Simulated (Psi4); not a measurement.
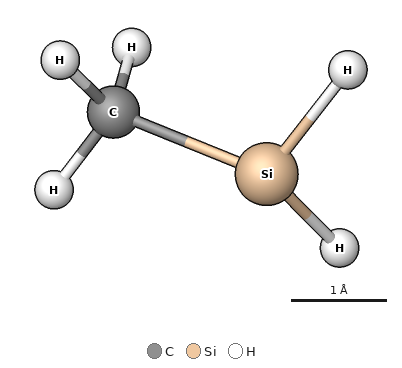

Fig. 1: The structure (ball-and-stick view, seen at a tilt). Bond lengths as drawn: C–H 1.09 Å, C–Si 1.87 Å and H–Si 1.49 Å.

# Energy and gradient calculation of CH$_{5}$Si

CH$_{5}$Si, multiplicity 2, SMILES C[SiH2], computed with r2SCAN/6-31G*, UKS (Psi4 1.11).

The geometry comes from this level: PBE0-D4/def2-TZVP.

Input (input.in)
```
memory 1600 mb

molecule {
  0 2
  C     -0.122600    -0.803200     0.095200
  Si     0.176200     1.034800     0.314000
  H     -0.204800    -1.054900    -0.966600
  H      0.699200    -1.383300     0.519500
  H     -1.047100    -1.107700     0.589500
  H     -0.951500     1.846400    -0.225700
  H      1.450600     1.468000    -0.326000
  units angstrom
  symmetry c1
}

set {
  basis     6-31G*
  reference uks
  scf_type  df
  guess     huckel
}

e = gradient("r2scan")
```

Run on 1 thread of Intel Xeon (Granite Rapids), 192 GiB of memory available, shared host.

Launch command:
```bash
psi4 -n 1 input.in input.out
```

Output
```
Psi4 1.11 release

gradient() will perform analytic gradient computation.

   => Loading Basis Set <=

    Name: 6-31G*
    Role: ORBITAL
    Keyword: BASIS

         ---------------------------------------------------------
                                   SCF
                              UKS Reference
                        1 Threads,   1525 MiB Core
         ---------------------------------------------------------

  ==> Geometry <==

    Molecular point group: c1
    Full point group: C1

    Geometry (in Angstrom), charge = 0, multiplicity = 2:

       Center              X                  Y                   Z               Mass
    ------------   -----------------  -----------------  -----------------  -----------------
         C           -0.198224469615    -1.227022422544    -0.116161320857    12.000000000000
         SI           0.100575530385     0.610977577456     0.102638679143    27.976926534650
         H           -0.280424469615    -1.478722422544    -1.177961320857     1.007825032230
         H            0.623575530385    -1.807122422544     0.308138679143     1.007825032230
         H           -1.122724469615    -1.531522422544     0.378138679143     1.007825032230
         H           -1.027124469615     1.422577577456    -0.437061320857     1.007825032230
         H            1.374975530385     1.044177577456    -0.537361320857     1.007825032230

  Running in c1 symmetry.

  Rotational constants: A =      2.43780  B =      0.39214  C =      0.37297 [cm^-1]
  Rotational constants: A =  73083.40454  B =  11756.09873  C =  11181.40583 [MHz]
  Nuclear repulsion =   55.683077117445883

  Charge       = 0
  Multiplicity = 2
  Electrons    = 25
  Nalpha       = 13
  Nbeta        = 12

  ==> Algorithm <==

  SCF Algorithm Type is DF.
  DIIS enabled.
  MOM disabled.
  Fractional occupation disabled.
  Guess Type is HUCKEL.
  Energy threshold   = 1.00e-08
  Density threshold  = 1.00e-08
  Integral threshold = 1.00e-12

  ==> Primary Basis <==

  Basis Set: 6-31G*
    Blend: 6-31G*
    Number of shells: 24
    Number of basis functions: 44
    Number of Cartesian functions: 44
    Spherical Harmonics?: false
    Max angular momentum: 2

  ==> DFT Potential <==

   => LibXC <=

    Version 7.1.2

   => Composite Functional: R2SCAN <=

    r2SCAN Meta-GGA XC Functional  (0.1021/acs.jpclett.0c02405)

    Deriv               =              1
    GGA                 =           TRUE
    Meta                =           TRUE

    Exchange Hybrid     =          FALSE
    MP2 Hybrid          =          FALSE

   => Exchange Functionals <=

    1.0000   XC_MGGA_X_R2SCAN

   => Correlation Functionals <=

    1.0000   XC_MGGA_C_R2SCAN

   => LibXC Density Thresholds  <==

    XC_MGGA_C_R2SCAN:  1.00E-15
    XC_MGGA_X_R2SCAN:  1.00E-11

   => Molecular Quadrature <=

    Radial Scheme          =       TREUTLER
    Pruning Scheme         =           NONE
    Nuclear Scheme         =       TREUTLER

    Blocking Scheme        =         OCTREE
    BS radius alpha        =              1
    Pruning alpha          =              1
    Radial Points          =             75
    Spherical Points       =            302
    Total Points           =         152193
    Total Blocks           =           1199
    Max Points             =            256
    Max Functions          =             44
    Weights Tolerance      =       1.00E-15

   => Loading Basis Set <=

    Name: (6-31G* AUX)
    Role: JKFIT
    Keyword: DF_BASIS_SCF

  ==> Integral Setup <==

  DFHelper Memory: AOs need 0.006 GiB; user supplied 0.666 GiB.
  SCF_SUBTYPE=INCORE selected. In-core MEM_DF algorithm will be used.
  Using in-core AOs.

  ==> MemDFJK: Density-Fitted J/K Matrices <==

    J tasked:                   Yes
    K tasked:                    No
    wK tasked:                   No
    Memory [MiB]:               681
    Algorithm:                 Core
    Schwarz Cutoff:           1E-12
    Mask sparsity (%):       0.1033
    Fitting Condition:        1E-10

   => Auxiliary Basis Set <=

  Basis Set: (6-31G* AUX)
    Blend: CC-PVDZ-JKFIT
    Number of shells: 105
    Number of basis functions: 336
    Number of Cartesian functions: 336
    Spherical Harmonics?: false
    Max angular momentum: 3

  Cached 100.0% of DFT collocation blocks in 0.452 [GiB].

  Minimum eigenvalue in the overlap matrix is 9.4541329119E-03.
  Reciprocal condition number of the overlap matrix is 1.5581348689E-03.
    Using symmetric orthogonalization.

  ==> Pre-Iterations <==

   -------------------------------------------------------
    Irrep   Nso     Nmo     Nalpha   Nbeta   Ndocc  Nsocc
   -------------------------------------------------------
     A         44      44      13      12      12       1
   -------------------------------------------------------
    Total      44      44      13      12      12       1
   -------------------------------------------------------

  ==> Iterations <==

                           Total Energy        Delta E     RMS |[F,P]|

   @DF-UKS iter   1:  -329.93368106391290   -3.29934e+02   2.40914e-02 DIIS/ADIIS
   @DF-UKS iter   2:  -330.17213463006721   -2.38454e-01   1.73729e-02 DIIS/ADIIS
   @DF-UKS iter   3:  -330.39692981382882   -2.24795e-01   8.64392e-03 DIIS/ADIIS
   @DF-UKS iter   4:  -330.47638859379583   -7.94588e-02   1.11226e-03 DIIS/ADIIS
   @DF-UKS iter   5:  -330.47798998323856   -1.60139e-03   1.63390e-04 DIIS/ADIIS
   @DF-UKS iter   6:  -330.47803108559327   -4.11024e-05   4.26147e-05 DIIS
   @DF-UKS iter   7:  -330.47803343462596   -2.34903e-06   7.23094e-06 DIIS
   @DF-UKS iter   8:  -330.47803351685639   -8.22304e-08   2.24972e-06 DIIS
   @DF-UKS iter   9:  -330.47803352474421   -7.88782e-09   6.14277e-07 DIIS
   @DF-UKS iter  10:  -330.47803352543104   -6.86839e-10   1.17768e-07 DIIS
   @DF-UKS iter  11:  -330.47803352545822   -2.71712e-11   1.95654e-08 DIIS
   @DF-UKS iter  12:  -330.47803352545930   -1.08002e-12   4.03326e-09 DIIS
  Energy and wave function converged.

  ==> Post-Iterations <==

   Electrons on quadrature grid:
      Nalpha   =   13.0000000256 ; deviation = 2.560e-08
      Nbeta    =   12.0000043130 ; deviation = 4.313e-06
      Ntotal   =   25.0000043386 ; deviation = 4.339e-06

   @Spin Contamination Metric:   3.481591084E-03
   @S^2 Expected:                7.500000000E-01
   @S^2 Observed:                7.534815911E-01
   @S   Expected:                5.000000000E-01
   @S   Observed:                5.000000000E-01

    Orbital Energies [Eh]
    ---------------------

    Alpha Occupied:

       1A    -65.830897     2A    -10.038531     3A     -5.202169
       4A     -3.547729     5A     -3.542927     6A     -3.542483
       7A     -0.672352     8A     -0.477962     9A     -0.384365
      10A     -0.382240    11A     -0.311770    12A     -0.303677
      13A     -0.186697

    Alpha Virtual:

      14A      0.029250    15A      0.064752    16A      0.091351
      17A      0.133572    18A      0.140282    19A      0.140526
      20A      0.219442    21A      0.252666    22A      0.261369
      23A      0.328405    24A      0.489496    25A      0.496111
      26A      0.571710    27A      0.656136    28A      0.672789
      29A      0.744493    30A      0.746544    31A      0.810444
      32A      0.896220    33A      0.897908    34A      0.980485
      35A      1.083328    36A      1.156293    37A      1.193228
      38A      1.719453    39A      1.721356    40A      2.189114
      41A      2.260234    42A      2.267913    43A      3.026601
      44A      4.269518

    Beta Occupied:

       1A    -65.827368     2A    -10.038151     3A     -5.199209
       4A     -3.540030     5A     -3.539652     6A     -3.539044
       7A     -0.669511     8A     -0.455348     9A     -0.383021
      10A     -0.376821    11A     -0.305812    12A     -0.298673

    Beta Virtual:

      13A     -0.088339    14A      0.051796    15A      0.093244
      16A      0.114352    17A      0.143740    18A      0.147063
      19A      0.151429    20A      0.244530    21A      0.265179
      22A      0.306098    23A      0.343671    24A      0.508137
      25A      0.518959    26A      0.580476    27A      0.694669
      28A      0.703278    29A      0.762089    30A      0.769294
      31A      0.821572    32A      0.900810    33A      0.906698
      34A      0.985874    35A      1.088396    36A      1.159376
      37A      1.197778    38A      1.724260    39A      1.725177
      40A      2.192428    41A      2.266499    42A      2.269855
      43A      3.024218    44A      4.274161

    Final Occupation by Irrep:
              A
    DOCC [    12 ]
    SOCC [     1 ]
    NA   [    13 ]
    NB   [    12 ]

  @DF-UKS Final Energy:  -330.47803352545930

   => Energetics <=

    Nuclear Repulsion Energy =             55.6830771174458832
    One-Electron Energy =                -565.6945946830834373
    Two-Electron Energy =                 207.6464790017649591
    DFT Exchange-Correlation Energy =     -28.1129949615866508
    Empirical Dispersion Energy =           0.0000000000000000
    VV10 Nonlocal Energy =                  0.0000000000000000
    Total Energy =                       -330.4780335254592956

  UHF NO Occupations:
  HONO-2 :   11  A 1.9996877
  HONO-1 :   12  A 1.9988886
  HONO-0 :   13  A 1.0000000
  LUNO+0 :   14  A 0.0011114
  LUNO+1 :   15  A 0.0003123
  LUNO+2 :   16  A 0.0002575
  LUNO+3 :   17  A 0.0000537

Computation Completed

Properties will be evaluated at   0.000000,   0.000000,   0.000000 [a0]

Properties computed using the SCF density matrix

 Multipole Moments:

 ------------------------------------------------------------------------------------
     Multipole            Electronic (a.u.)      Nuclear  (a.u.)        Total (a.u.)
 ------------------------------------------------------------------------------------

 L = 1.  Multiply by 2.5417464519 to convert [e a0] to [Debye]
 Dipole X            :          0.3437908           -0.4025339           -0.0587430
 Dipole Y            :          1.8283103           -2.1903070           -0.3619967
 Dipole Z            :          1.3275084           -1.3721925           -0.0446841
 Magnitude           :                                                    0.3694442

 ------------------------------------------------------------------------------------

	total time  =          7 seconds =       0.12 minutes

         ------------------------------------------------------------
                                   SCF GRAD
         ------------------------------------------------------------

  ==> Geometry <==

    Molecular point group: c1
    Full point group: C1

    Geometry (in Angstrom), charge = 0, multiplicity = 2:

       Center              X                  Y                   Z               Mass
    ------------   -----------------  -----------------  -----------------  -----------------
         C           -0.198224469615    -1.227022422544    -0.116161320857    12.000000000000
         SI           0.100575530385     0.610977577456     0.102638679143    27.976926534650
         H           -0.280424469615    -1.478722422544    -1.177961320857     1.007825032230
         H            0.623575530385    -1.807122422544     0.308138679143     1.007825032230
         H           -1.122724469615    -1.531522422544     0.378138679143     1.007825032230
         H           -1.027124469615     1.422577577456    -0.437061320857     1.007825032230
         H            1.374975530385     1.044177577456    -0.537361320857     1.007825032230

  Nuclear repulsion =   55.683077117445883

  ==> Basis Set <==

  Basis Set: 6-31G*
    Blend: 6-31G*
    Number of shells: 24
    Number of basis functions: 44
    Number of Cartesian functions: 44
    Spherical Harmonics?: false
    Max angular momentum: 2

  ==> DFJKGrad: Density-Fitted SCF Gradients <==

    Gradient:                    1
    J tasked:                  Yes
    K tasked:                   No
    wK tasked:                  No
    Integrals threads:           1
    Memory [MiB]:             1144
    Schwarz Cutoff:          1E-12
    Fitting Condition:       1E-10

   => Auxiliary Basis Set <=

  Basis Set: (6-31G* AUX)
    Blend: CC-PVDZ-JKFIT
    Number of shells: 105
    Number of basis functions: 336
    Number of Cartesian functions: 336
    Spherical Harmonics?: false
    Max angular momentum: 3

  ==> DFT Potential <==

   => LibXC <=

    Version 7.1.2

   => Composite Functional: R2SCAN <=

    r2SCAN Meta-GGA XC Functional  (0.1021/acs.jpclett.0c02405)

    Deriv               =              1
    GGA                 =           TRUE
    Meta                =           TRUE

    Exchange Hybrid     =          FALSE
    MP2 Hybrid          =          FALSE

   => Exchange Functionals <=

    1.0000   XC_MGGA_X_R2SCAN

   => Correlation Functionals <=

    1.0000   XC_MGGA_C_R2SCAN

   => LibXC Density Thresholds  <==

    XC_MGGA_C_R2SCAN:  1.00E-15
    XC_MGGA_X_R2SCAN:  1.00E-11

   => Molecular Quadrature <=

    Radial Scheme          =       TREUTLER
    Pruning Scheme         =           NONE
    Nuclear Scheme         =       TREUTLER

    Blocking Scheme        =         OCTREE
    BS radius alpha        =              1
    Pruning alpha          =              1
    Radial Points          =             75
    Spherical Points       =            302
    Total Points           =         152193
    Total Blocks           =           1199
    Max Points             =            256
    Max Functions          =             44
    Weights Tolerance      =       1.00E-15

  -Total Gradient:
     Atom            X                  Y                   Z
    ------   -----------------  -----------------  -----------------
       1        0.000004626990     0.000348027228    -0.000033693545
       2       -0.000450849361    -0.002889523536    -0.000884838389
       3        0.000280968279     0.001135205873     0.002355326312
       4       -0.001626062249     0.001898134324    -0.000876097193
       5        0.002092068707     0.001326347992    -0.001042436903
       6        0.000836976961    -0.000998395888     0.000514428062
       7       -0.001093144337    -0.000704874367     0.000606374791

	total time  =          1 seconds =       0.02 minutes

    Psi4 run time: 0:00:07.58
```

Summary

```tsv
quantity	value
outcome	converged
total energy	−330.478034 hartree
basis functions	44
largest force	0.157 eV/Å
⟨S²⟩	0.753
dipole moment	0.94 D
wall time	8.7 s
peak memory	0.68 GiB
```
